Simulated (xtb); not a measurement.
Geometry relaxation, with input and output: C2H6OSi (part 1 of 3)

System: C2H6OSi, SMILES C=C[SiH2]O.
Method: GFN1-xTB (xtb 6.7.1).

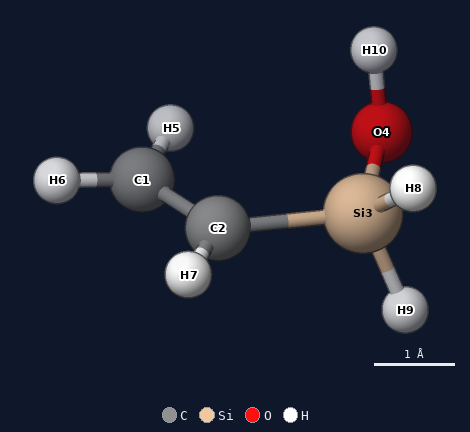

The starting structure (ball-and-stick view, seen at a tilt; atoms are numbered from 1 in the order of the input).

The input (mol.coord)
```
$coord
      0.748463826181      2.546254774843     -1.586084930921  c
      0.414964959707      1.547572312501      0.882747764596  c
     -0.903081217697     -1.681232641296      1.325567287380  si
     -1.237147002009     -3.048014855454     -1.374719063882  o
      0.453968906919      1.333617520671     -3.110961632665  h
      1.810376524653      4.365267347886     -1.760468857701  h
      0.817854569477      2.729614900716      2.352217696367  h
      0.664919034211     -2.923708670976      3.206676260877  h
     -3.369873009000     -1.532435606243      2.273775164933  h
      0.538779815392     -3.770230385763     -2.077432620585  h
$end
```

Machine: 1 thread of Intel Xeon @ 2.70GHz, 189 GiB of memory available, shared host.

Command:
```bash
xtb mol.coord --opt sloppy --gfn 1 > out.txt 2> xtb.err
```

Log
```
* xtb version 6.7.1
   ID    Z sym.   atoms
    1    6 c      1, 2
    2   14 si     3
    3    8 o      4
    4    1 h      5-10

           -------------------------------------------------
          |                Calculation Setup                |
           -------------------------------------------------

          program call               : xtb mol.coord --opt sloppy --gfn 1
          coordinate file            : mol.coord
          omp threads                :                     1

           -------------------------------------------------
          |                 G F N 1 - x T B                 |
           -------------------------------------------------

      * Hamiltonian:
        H0-scaling (s, p, d)           1.850000    2.250000    2.000000
        zeta-weighting                 0.000000
      * Dispersion:
        s8                             2.400000
        a1                             0.630000
        a2                             5.000000
        s9                             0.000000
      * Repulsion:
        kExp                           1.500000
        rExp                           1.000000
      * Coulomb:
        alpha                          2.000000
        third order                    atomic
        anisotropic                    false
      * Halogen bond correction:
        rad-scale                      1.300000
        damping                        0.440000

          ...................................................
          :                      SETUP                      :
          :.................................................:
          :  # basis functions                  34          :
          :  # atomic orbitals                  33          :
          :  # shells                           21          :
          :  # electrons                        24          :
          :  # halogen bonds                     0          :
          :  max. iterations                   250          :
          :  Hamiltonian                  GFN1-xTB          :
          :  restarted?                      false          :
          :  GBSA solvation                  false          :
          :  PC potential                    false          :
          :  electronic temp.          300.0000000     K    :
          :  accuracy                    1.0000000          :
          :  -> integral cutoff          0.2500000E+02      :
          :  -> integral neglect         0.1000000E-07      :
          :  -> SCF convergence          0.1000000E-05 Eh   :
          :  -> wf. convergence          0.2000000E-04 e    :
          :  Broyden damping             0.4000000          :
          :  net charge                          0          :
          :  unpaired electrons                  0          :
          ...................................................

 iter      E             dE          RMSdq      gap      omega  full diag
   1    -14.1675513 -0.141676E+02  0.759E+00    4.07       0.0  T
   2    -14.1824997 -0.149484E-01  0.448E+00    3.98       1.0  T
   3    -14.1794063  0.309343E-02  0.891E-01    4.01       1.0  T
   4    -14.1845701 -0.516386E-02  0.228E-01    3.94       1.0  T
   5    -14.1848055 -0.235367E-03  0.343E-02    3.97       1.0  T
   6    -14.1848128 -0.732523E-05  0.117E-02    3.97       2.7  T
   7    -14.1848132 -0.445821E-06  0.554E-03    3.97       5.7  T
   8    -14.1848134 -0.163037E-06  0.568E-04    3.97      55.6  T
   9    -14.1848134 -0.157241E-08  0.288E-04    3.97     109.7  T
  10    -14.1848134 -0.458623E-09  0.273E-05    3.97    1157.9  T
  11    -14.1848134 -0.116884E-11  0.461E-06    3.97    6865.7  T

   *** convergence criteria satisfied after 11 iterations ***

         #    Occupation            Energy/Eh            Energy/eV
      -------------------------------------------------------------
         1        2.0000           -0.7700434             -20.9539
       ...           ...                  ...                  ...
         6        2.0000           -0.5527602             -15.0414
         7        2.0000           -0.5294694             -14.4076
         8        2.0000           -0.5200951             -14.1525
         9        2.0000           -0.4914983             -13.3743
        10        2.0000           -0.4554987             -12.3947
        11        2.0000           -0.4328831             -11.7794
        12        2.0000           -0.4249537             -11.5636 (HOMO)
        13                         -0.2790552              -7.5935 (LUMO)
        14                         -0.1873364              -5.0977
        15                         -0.1366537              -3.7185
        16                         -0.1147987              -3.1238
        17                         -0.1001441              -2.7251
       ...                                ...                  ...
        33                          1.6188936              44.0523
      -------------------------------------------------------------
                  HL-Gap            0.1458984 Eh            3.9701 eV
             Fermi-level           -0.3520044 Eh           -9.5785 eV

 SCC (total)                   0 d,  0 h,  0 min,  0.008 sec
 SCC setup                      ...        0 min,  0.000 sec (  1.625%)
 Dispersion                     ...        0 min,  0.000 sec (  0.485%)
 classical contributions        ...        0 min,  0.000 sec (  0.210%)
 integral evaluation            ...        0 min,  0.002 sec ( 22.878%)
 iterations                     ...        0 min,  0.002 sec ( 29.625%)
 molecular gradient             ...        0 min,  0.003 sec ( 43.176%)
 printout                       ...        0 min,  0.000 sec (  1.896%)

         :::::::::::::::::::::::::::::::::::::::::::::::::::::
         ::                     SUMMARY                     ::
         :::::::::::::::::::::::::::::::::::::::::::::::::::::
         :: total energy             -14.032971908592 Eh    ::
         :: gradient norm              0.193168926062 Eh/a0 ::
         :: HOMO-LUMO gap              3.970098503907 eV    ::
         ::.................................................::
         :: SCC energy               -14.184813413649 Eh    ::
         :: -> electrostatic           0.038260831697 Eh    ::
         :: repulsion energy           0.154826987510 Eh    ::
         :: dispersion energy         -0.002985482453 Eh    ::
         :: halogen bond corr.         0.000000000000 Eh    ::
         :: add. restraining           0.000000000000 Eh    ::
         :: total charge               0.000000000000 e     ::
         :::::::::::::::::::::::::::::::::::::::::::::::::::::

      -----------------------------------------------------------
     |                   =====================                   |
     |                        A N C O P T                        |
     |                   =====================                   |
     |               Approximate Normal Coordinate               |
     |                Rational Function Optimizer                |
      -----------------------------------------------------------
      -----------------------------------------------------------
     |                   =====================                   |
     |                        A N C O P T                        |
     |                   =====================                   |
     |               Approximate Normal Coordinate               |
     |                Rational Function Optimizer                |
      -----------------------------------------------------------

          ...................................................
          :                      SETUP                      :
          :.................................................:
          :   optimization level            sloppy          :
          :   max. optcycles                   200          :
          :   ANC micro-cycles                  20          :
          :   degrees of freedom                24          :
          :.................................................:
          :   RF solver                   davidson          :
          :   write xtbopt.log                true          :
          :   linear?                        false          :
          :   energy convergence         0.1000000E-03 Eh   :
          :   grad. convergence          0.6000000E-02 Eh/α :
          :   maxmium RF displ.          1.0000000          :
          :   Hlow (freq-cutoff)         0.1000000E-01      :
          :   Hmax (freq-cutoff)         5.0000000          :
          :   S6 in model hess.         20.0000000          :
          ...................................................

generating ANC from exact Hessian ...
Using Lindh-Hessian (1995)
 Shifting diagonal of input Hessian by    6.3724743832257597E-003
 Lowest  eigenvalues of input Hessian
    0.000000    0.000000    0.000000    0.000000    0.000000    0.000000
    0.010000    0.011898    0.014417    0.024452    0.028755    0.033113
    0.043177    0.049636    0.066950    0.071897    0.089337    0.095216
 Highest eigenvalues
    0.770515    0.912618    1.168230    1.351198    1.537374    1.735178

........................................................................
.............................. CYCLE    1 ..............................
........................................................................

 iter      E             dE          RMSdq      gap      omega  full diag
   1    -14.1848134 -0.141848E+02  0.830E-07    3.97       0.0  T
   2    -14.1848134 -0.888178E-14  0.455E-07    3.97   69477.9  T
   3    -14.1848134 -0.710543E-14  0.223E-07    3.97  100000.0  T
     SCC iter.                  ...        0 min,  0.001 sec
     gradient                   ...        0 min,  0.003 sec
 * total energy  :   -14.0329719 Eh     change       -0.7993606E-13 Eh
   gradient norm :     0.1931689 Eh/α   predicted     0.0000000E+00 (-100.00%)
   displ. norm   :     0.2952488 α      lambda       -0.3639219E-01
   maximum displ.:     0.1439774 α      in ANC's #8, #20, #11, ...

........................................................................
.............................. CYCLE    2 ..............................
........................................................................

 iter      E             dE          RMSdq      gap      omega  full diag
   1    -14.2112493 -0.142112E+02  0.174E-01    4.45       0.0  T
   2    -14.2113672 -0.117858E-03  0.654E-02    4.45       1.0  T
   3    -14.2113705 -0.333648E-05  0.381E-02    4.44       1.0  T
   4    -14.2113733 -0.282109E-05  0.997E-03    4.45       3.2  T
   5    -14.2113734 -0.109629E-06  0.255E-03    4.45      12.4  T
   6    -14.2113734 -0.813790E-08  0.822E-04    4.45      38.5  T
   7    -14.2113734 -0.789084E-09  0.101E-04    4.45     313.3  T
   8    -14.2113734 -0.221902E-10  0.106E-05    4.45    2994.5  T
     SCC iter.                  ...        0 min,  0.001 sec
     gradient                   ...        0 min,  0.004 sec
 * total energy  :   -14.0577873 Eh     change       -0.2481542E-01 Eh
   gradient norm :     0.0736520 Eh/α   predicted    -0.1978229E-01 ( -20.28%)
   displ. norm   :     0.2721010 α      lambda       -0.1316321E-01
   maximum displ.:     0.1152957 α      in ANC's #13, #20, #8, ...

........................................................................
.............................. CYCLE    3 ..............................
........................................................................

 iter      E             dE          RMSdq      gap      omega  full diag
   1    -14.2353385 -0.142353E+02  0.166E-01    4.65       0.0  T
   2    -14.2354197 -0.811766E-04  0.697E-02    4.64       1.0  T
   3    -14.2354215 -0.182646E-05  0.375E-02    4.64       1.0  T
   4    -14.2354244 -0.286032E-05  0.762E-03    4.64       4.2  T
   5    -14.2354244 -0.585552E-07  0.193E-03    4.64      16.4  T
   6    -14.2354244 -0.384064E-08  0.620E-04    4.64      51.0  T
   7    -14.2354244 -0.443002E-09  0.801E-05    4.64     395.0  T
   8    -14.2354244 -0.190230E-10  0.999E-06    4.64    3166.2  T
     SCC iter.                  ...        0 min,  0.001 sec
     gradient                   ...        0 min,  0.003 sec
 * total energy  :   -14.0623383 Eh     change       -0.4550973E-02 Eh
   gradient norm :     0.0579882 Eh/α   predicted    -0.7068902E-02 (  55.33%)
   displ. norm   :     0.2491411 α      lambda       -0.5740742E-02
   maximum displ.:     0.1538386 α      in ANC's #2, #13, #7, ...

........................................................................
.............................. CYCLE    4 ..............................
........................................................................
```

The xtb run behind this (10 atoms in its input) took 0.14 s of wall time on one thread of Intel Xeon at 2.7 GHz. The machine was shared, so the time is rough.
